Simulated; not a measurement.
# KBRu: what a guessed cell relaxes into, part 2 of 2

Aim: relax a trial structure of KBRu and see where it ends.

DFT PBE, scalar-relativistic, plane waves, PAW. The steps go on from the part before.

## 4. Spin check on a coarse mesh

input.yaml reads:

```yaml
crystal:
  lattice:
    - [4.2527030323, 0.0, 0.0]
    - [0.0, 4.2527030323, 0.0]
    - [0.0, 0.0, 3.9264771287]
  atoms:
    - { symbol: K, position: [0.5, 0.5, 0.5] }
    - { symbol: B, position: [0.0, 0.0, 0.5] }
    - { symbol: Ru, position: [0.0, 0.0, 0.0], spin: 1.0 }
basis:
  ecutwfc: 420
kpoints:
  mp_grid: { grid: [4, 4, 4] }
hamiltonian:
  xc: pbe
scf:
  occupations: { method: gaussian, width: 0.1 }
  lower_state_search: "off"
output:
  forces: true
  stress: true
  eigenvalues: true
  populations: true
magnetization:
  spin_polarized: true
```

The run is started by

```console
dft run input.yaml --threads 1 --pin off --max-ram 2560MiB --backend cpu --events-out ev --progress --plain --runs-dir out
```

What it wrote, shortened:

```text
[...]
SCF converged after 23 iterations
Magnetization: 1.0741 μB (14.5371 up, 13.4629 down)
Absolute magnetization: 1.2194 μB (∫|ρ↑−ρ↓|, with the PAW one-centre terms)
Spin contamination: 0.0187 ħ² per cell (⟨S²⟩ above its minimum at these occupations)
Per-site moments (μB) at R_I (Å): [(0.0021085059523467315, 1.2404350004111684), (-0.03223342140029284, 0.809835907794375), (0.660582970680055, 0.809835907794375)]
Free energy (F): -7568.587942 eV
[...]
E sigma→0 (E₀):  -7568.580288 eV
Entropy (-TS):   -0.015307 eV (-5.102 meV/atom)
Fermi energy:    6.300590 eV
[...]
--- Forces (eV/Å), atoms counted from 1 ---
  atom   1  K      0.00000000    -0.00000000     0.00000000
  atom   2  B     -0.00000000     0.00000000     0.00000000
  atom   3  Ru    -0.00000000     0.00000000     0.00000000
[...]
--- Stress (GPa, compression-positive) ---
       -0.105923       0.000000       0.000000
        0.000000      -0.105923       0.000000
        0.000000       0.000000       6.278753
  P = ⅓ Tr σ = 2.0223 GPa (20.223 kbar)
--- Band table (eV; the first three rows and the last of 36) ---
  k-point 0 ↑: bands = ["-65.7451", "-35.8439", "-35.8283", "-35.8283", "-23.2361", "-6.7288", "-6.7288", "-6.7155", "-0.9757", "4.0757", "4.9582", "5.1330", "5.2446", "5.2446", "7.5487", "7.5487", "8.1799", "11.1017", "11.5382"]
[...]
--- Löwdin populations: 3 sites ---
  site symbol       q [e]    m [muB]
     0      K      8.3286     0.0019
     1      B      3.5510    -0.0651
     2     Ru     16.0224     1.1391
  spilling = 0.003499 (of n_electrons = 28.000000)
```

Run time: 5.1 s. Hardware: 1 thread of Intel Xeon 6975P-C (Granite Rapids), shared host; peak memory 0.37 GiB.

By site:

```tsv
atom	moment in the atom's sphere (μB)	Löwdin electrons
K1	0.00	8.33
B2	-0.03	3.55
Ru3	0.66	16.02
```

The same cell is solved with trial moments on Ru. The largest site moment that stays is 0.66 μB and the cell's total 1.07 μB. The workflow keeps spin only above 0.25 μB on a site, so spin is kept from here on.

## 5. Relaxation on the finer mesh

The end of the coarse run is made exact in the group found at a tolerance of 0.06 Å and reduced to its primitive cell.

input.yaml reads:

```yaml
crystal:
  lattice:
    - [4.2527030323, 0.0, 0.0]
    - [0.0, 4.2527030323, 0.0]
    - [0.0, 0.0, 3.9264771287]
  atoms:
    - { symbol: K, position: [0.5, 0.5, 0.5] }
    - { symbol: B, position: [0.0, 0.0, 0.5] }
    - { symbol: Ru, position: [0.0, 0.0, 0.0], spin: 0.73 }
basis:
  ecutwfc: 420
kpoints:
  mp_grid: { grid: [12, 12, 12] }
hamiltonian:
  xc: pbe
scf:
  occupations: { method: gaussian, width: 0.1 }
output:
  forces: true
  stress: true
  eigenvalues: true
  populations: true
  write_density: true
  write_potential: true
  elf: true
  volumetric_format: npy
magnetization:
  spin_polarized: true
relax:
  adjacent_minimum: "off"
  f_tol: 0.01
  max_steps: 80
  cell: { stress_tol: 0.05 }
```

The run is started by

```console
dft run input.yaml --threads 1 --pin off --max-ram 2560MiB --backend cpu --events-out ev --progress --plain --runs-dir out
```

What it wrote, shortened:

```text
Warning: RAYON_NUM_THREADS=1 ignored (pool sized by the plan → 1); use --threads N
[...]
[... 5 set-up lines as earlier in the session ...]
[...]
Crystal: 3 atoms, lattice volume = 71.012 Å³
Basis set: ecut = 420 eV, 1373 PW (Γ), exchange–correlation on 60×60×54 points (8 copies of the dense FFT grid, shifted against one another)
Bands: 19, of which v1, the nominal top of the filled ones, is band 14 counted from 1 (13 counted from 0)
[... 2 set-up lines as earlier in the session ...]
Magnetic group: BNS 123.339 (UNI 999), of the structure as read, at distance tolerance 4.1e-5 Å
[...]
  k-point 0 ↑: bands = ["-65.6470", "-35.9382", "-35.6322", "-35.6322", "-23.3375", "-6.8347", "-6.8347", "-6.8112", "-1.1576", "4.1186", "4.9654", "5.2244", "5.2244", "5.5369", "7.3462", "7.3462", "7.8704", "11.0128", "11.4261"]
[...]
--- Relaxed structure (3 steps of the walk, 3 accepted, 1 SCFs on fresh bases) ---
  F+E_penalty+E_count = -7568.59949156 eV   max|allowed force component| = 1.190e-28 eV/Å   (the final SCF, on the basis selected at the relaxed cell)
  cell:  # Å, volume = 71.7801 Å³
    - [4.263427631214179, 9.889275706196248e-35, 0.0]
    - [9.889275706196248e-35, 4.263427631214179, 0.0]
    - [0.0, 0.0, 3.9489918744772075]
  atoms:
    - { symbol: K, position: [0.5, 0.5, 0.5000000000000001] }
    - { symbol: B, position: [-8.476607266348579e-38, 3.685481420151555e-39, 0.5000000000000001] }
    - { symbol: Ru, position: [-6.265318414257646e-38, 3.685481420151555e-39, 0.0] }
--- Löwdin populations: 3 sites ---
  site symbol       q [e]    m [muB]
     0      K      8.3281    -0.0053
     1      B      3.4808    -0.1198
     2     Ru     16.0983     0.8289
  spilling = 0.003315 (of n_electrons = 28.000000)
```

Run time: 1.8 min. Hardware: 1 thread of Intel Xeon 6975P-C (Granite Rapids), shared host; peak memory 0.74 GiB.

Relaxation path:

```csv
step,E - E(step 1) (eV/cell),largest force component (eV/Å),pressure (GPa),volume (Å³)
1,0.0000,0.0000,0.65,71.01
2,-0.0018,0.0000,0.24,71.53
3,-0.0020,0.0000,0.00,71.78
4,-0.0022,0.0000,0.00,71.78
```

Step 1 is the start. Step 4 repeats the geometry before it on a plane-wave basis chosen anew for that cell, so its energy need not be comparable with the rows above.

|  | before | after | change |
| --- | --- | --- | --- |
| a (Å) | 4.253 | 4.263 | +0.3 % |
| b (Å) | 4.253 | 4.263 | +0.3 % |
| c (Å) | 3.926 | 3.949 | +0.6 % |
| volume (Å³/atom) | 23.67 | 23.93 | +1.1 % |
| shortest distance (Å) | 1.963 | 1.974 | +0.6 % |
| space group (0.01 Å) | P4/mmm | P4/mmm | same |

Forces and stress were held to the start's 16 operations: a distortion of lower symmetry was not tested.

Per atom:

```tsv
atom	moment in the atom's sphere (μB)	Löwdin electrons
K1	0.00	8.33
B2	-0.05	3.48
Ru3	0.50	16.10
```

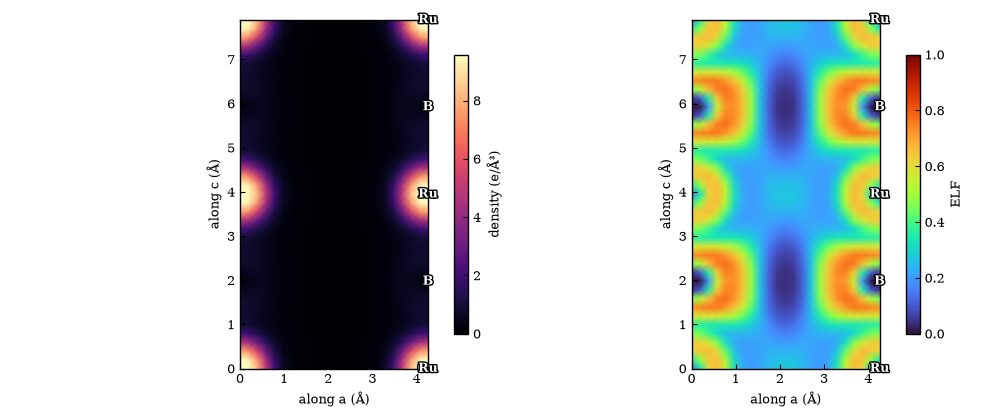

Density (left) and ELF (right) in a lattice plane of the grid's cell (edges 4.26 and 3.95 Å, at 0.000 of the third edge), which holds B and Ru. Only atoms in the plane are labelled. Both are smooth fields of the valence electrons: close to the nuclei they are not physical.

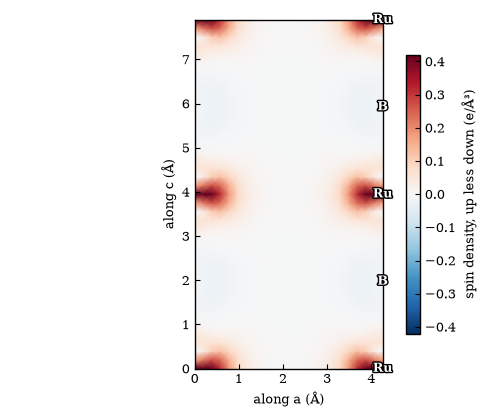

Spin density in a lattice plane of the grid's cell (edges 4.26 and 3.95 Å, at 0.000 of the third edge), which holds B and Ru.

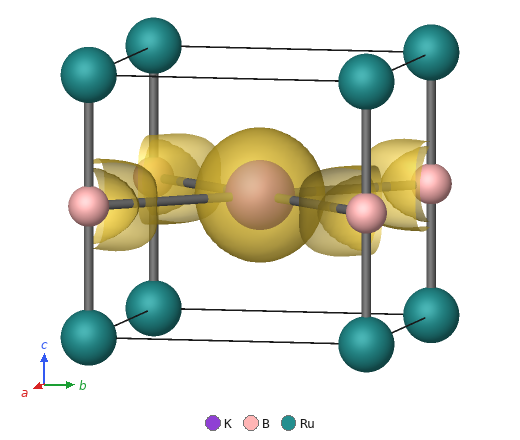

Surface of ELF = 0.71, drawn in one cell.

Maxima of ELF outside the ion cores: 0.77 beside B, off the lines to its neighbours, 0.9 Å from B.

## 6. Changed: ecutrho_ratio 4, chi_scale 0.3

input.yaml reads:

```yaml
crystal:
  lattice:
    - [4.2634276312, 0.0, 0.0]
    - [0.0, 4.2634276312, 0.0]
    - [0.0, 0.0, 3.9489918745]
  atoms:
    - { symbol: K, position: [0.5, 0.5, 0.5] }
    - { symbol: B, position: [0.0, 0.0, 0.5] }
    - { symbol: Ru, position: [0.0, 0.0, 0.0], spin: 0.73 }
basis:
  ecutwfc: 420
  ecutrho_ratio: 4
kpoints:
  mp_grid: { grid: [12, 12, 12] }
hamiltonian:
  xc: pbe
scf:
  occupations: { method: gaussian, width: 0.1 }
  initial_density: { chi_scale: 0.3 }
output:
  forces: true
  eigenvalues: true
  stress: true
magnetization:
  spin_polarized: true
```

The run is started by

```console
dft run input.yaml --threads 1 --pin off --max-ram 2560MiB --backend cpu --events-out ev --progress --plain --runs-dir out
```

What it wrote, shortened:

```text
Warning: RAYON_NUM_THREADS=1 ignored (pool sized by the plan → 1); use --threads N
[...]
[... 5 set-up lines as earlier in the session ...]
[...]
Crystal: 3 atoms, lattice volume = 71.780 Å³
Basis set: ecut = 420 eV, 1397 PW (Γ), exchange–correlation on 60×60×54 points (8 copies of the dense FFT grid, shifted against one another)
Bands: 19, of which v1, the nominal top of the filled ones, is band 14 counted from 1 (13 counted from 0)
[... 1 set-up line as earlier in the session ...]
Space group: P4/mmm (ITA 123), of the structure as read, at distance tolerance 4.2e-5 Å
Magnetic group: BNS 123.339 (UNI 999), of the structure as read, at distance tolerance 4.2e-5 Å
[...]
Per-site moments (μB) at R_I (Å): [(-0.004987699278618202, 1.2435631680118429), (-0.04757318871404232, 0.814479574115625), (0.5036270945287484, 0.814479574115625)]
Free energy (F): -7568.599492 eV
[...]
E sigma→0 (E₀):  -7568.589251 eV
Entropy (-TS):   -0.020480 eV (-6.827 meV/atom)
Fermi energy:    6.186876 eV
[...]
--- Forces (eV/Å), atoms counted from 1 ---
  atom   1  K      0.00000000     0.00000000     0.00000000
  atom   2  B      0.00000000     0.00000000     0.00000000
  atom   3  Ru    -0.00000000     0.00000000     0.00000000
[...]
--- Stress (GPa, compression-positive) ---
       -0.008300       0.000000       0.000000
        0.000000      -0.008300       0.000000
        0.000000       0.000000       0.021901
  P = ⅓ Tr σ = 0.0018 GPa (0.018 kbar)
--- Band table (eV; the first three rows and the last of 392) ---
  k-point 0 ↑: bands = ["-65.6470", "-35.9382", "-35.6322", "-35.6322", "-23.3375", "-6.8347", "-6.8347", "-6.8113", "-1.1576", "4.1187", "4.9654", "5.2244", "5.2244", "5.5370", "7.3462", "7.3462", "7.8704", "11.0128", "11.4261"]
[...]
```

It took 31 s on 1 thread of Intel Xeon 6975P-C (Granite Rapids), shared host; peak memory 0.71 GiB.

```tsv
run	ending	energy change	pressure (GPa)	gap (eV)	abs. moment (μB)	force (eV/Å)	cycles	time
step 5	converged	0	0.0	0.00	0.92	0.00	-	1.8 min
variant	converged	0.0 meV/atom	0.0	0.00	0.92	0.00	15	31 s
```

With the changed start the energy agrees within 0.5 meV/atom.

## 7. Results

This closing draws on all 2 parts. Changes of volume or cell count from the first structure of part 1.

| quantity | value |
| --- | --- |
| symmetry at the end (tolerance 0.05 Å) | space group P4/mmm (No. 123) |
| conventional cell | a = 4.263 Å, b = 4.263 Å, c = 3.949 Å, α = 90.00°, β = 90.00°, γ = 90.00° |
| volume | 23.93 Å³/atom |
| energy over the elements | +1.27 eV/atom |
| gap on the mesh | none (metal) |
| total moment | 0.70 μB/cell |

What this shows: The space group P4/mmm (No. 123) is kept, and the volume per atom grows by 8.0 % from the first guess. With a positive formation energy it can't be a ground state. No finished test with a distortion of lower symmetry is shown, so the end may be a saddle point. Other magnetic orders were not searched.
